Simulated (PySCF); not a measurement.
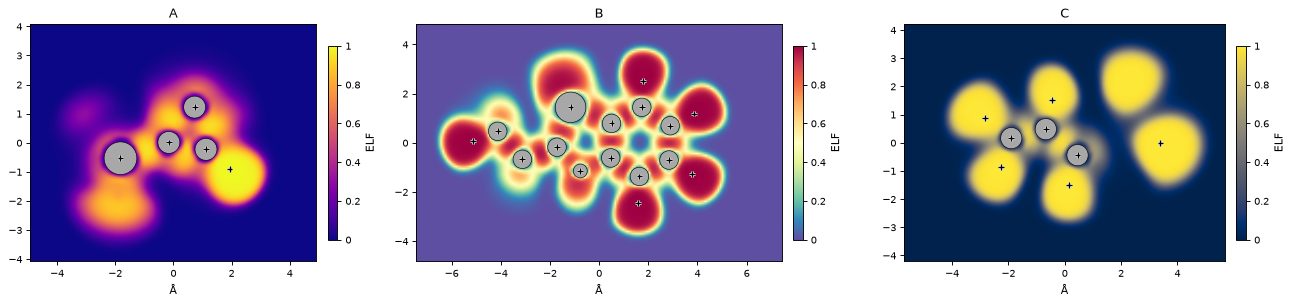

The ELF of 3 systems, each on a plane through atoms (crosses mark nuclei in the plane; grey discs cover the cores).

These are results of PBE0/pcSseg-1, SCF density, gas phase, non-relativistic (PySCF 2.14.0), not measurements.

System 1: C₃H₁₂N₂Si₂ (SMILES C=CCN([SiH3])[SiH2]N), the plane of atoms C2, C3 and H12. Geometry: GFN2-xTB, MD frame at 250 fs, 400 K.

```xyz
19

C    -0.8743    2.0239    1.1692
C    -1.1953    1.0282    0.4484
C    -1.1076   -0.3723    0.8359
N     0.0030   -0.9675    0.1103
Si   -0.5711   -1.9499   -1.1815
Si    1.6721   -0.4931    0.1453
N     1.8689    0.9054   -0.7775
H    -0.7774    3.1612    0.8589
H    -0.5363    1.9615    2.1941
H    -1.3965    1.2434   -0.5791
H    -1.9526   -0.9069    0.6532
H    -0.8110   -0.5067    1.8943
H    -1.5625   -2.9030   -0.6538
H     0.7615   -2.1908   -1.8633
H    -1.3789   -1.1830   -2.1040
H     2.1533   -0.0591    1.5350
H     2.5673   -1.5650   -0.2834
H     1.0347    1.1956   -1.1233
H     2.5834    1.6576   -0.6563
```

System 2: C₃H₄O₃S (SMILES O=S(=O)(O)C1=CC1), the plane of atoms C6, C5 and C7. Geometry: GFN2-xTB.

```yaml
atoms:
  - { symbol: O, position_ang: [1.2410, 0.5457, 2.0263] }
  - { symbol: S, position_ang: [1.1805, -0.2293, 0.8261] }
  - { symbol: O, position_ang: [1.5380, -1.6051, 0.8387] }
  - { symbol: O, position_ang: [2.0652, 0.5345, -0.2810] }
  - { symbol: C, position_ang: [-0.4124, -0.0849, 0.1125] }
  - { symbol: C, position_ang: [-1.6946, 0.0971, 0.2156] }
  - { symbol: C, position_ang: [-1.1957, -0.2465, -1.1611] }
  - { symbol: H, position_ang: [2.3325, 1.3867, 0.0654] }
  - { symbol: H, position_ang: [-2.5503, 0.3171, 0.8050] }
  - { symbol: H, position_ang: [-1.3668, -1.2392, -1.5567] }
  - { symbol: H, position_ang: [-1.1320, 0.5265, -1.9170] }
```

System 3: C₉H₉OP (SMILES CCc1oc2ccccc2p1), the plane of atoms C9, C10 and P11. Geometry: GFN2-xTB.

```csv
atom,x (Å),y (Å),z (Å)
C,3.4873,-0.8279,-0.9463
C,2.7256,-0.0519,0.1163
C,1.2475,-0.1526,-0.0671
O,0.5064,0.4392,0.8970
C,-0.8106,0.3050,0.6516
C,-1.8089,0.8140,1.4726
C,-3.1206,0.6076,1.1041
C,-3.4387,-0.0949,-0.0588
C,-2.4509,-0.6004,-0.8738
C,-1.1150,-0.4037,-0.5236
P,0.3916,-0.9153,-1.3402
H,3.2163,-1.8810,-0.9108
H,4.5593,-0.7362,-0.7890
H,3.2449,-0.4478,-1.9365
H,2.9815,-0.4215,1.1146
H,3.0107,1.0050,0.0868
H,-1.5459,1.3526,2.3694
H,-3.9145,0.9946,1.7249
H,-4.4764,-0.2410,-0.3194
H,-2.6947,-1.1429,-1.7750
```

**Which map belongs to which system?**

Panel A is system 2, C₃H₄O₃S: the plane holds S, C and H. C–C (1.30 Å): the ELF peaks at about 0.90 between the atoms: a short, multiple covalent bond. Panel B is system 3, C₉H₉OP: the plane holds C, O, P and H. C–O (1.35 Å): the ELF peaks at about 0.90 between the atoms; a shared but strongly polarised pair. Panel C is system 1, C₃H₁₂N₂Si₂: the plane holds C and H. C–C (1.27 Å): the ELF peaks at about 0.90 between the atoms (a multiple bond).

Timing: 3 timed runs behind this (PBE0/pcSseg-1 NMR shielding; inputs of 11 to 20 atoms) needed 52 s to 2.9 min of wall time each, on one thread (processor not recorded).
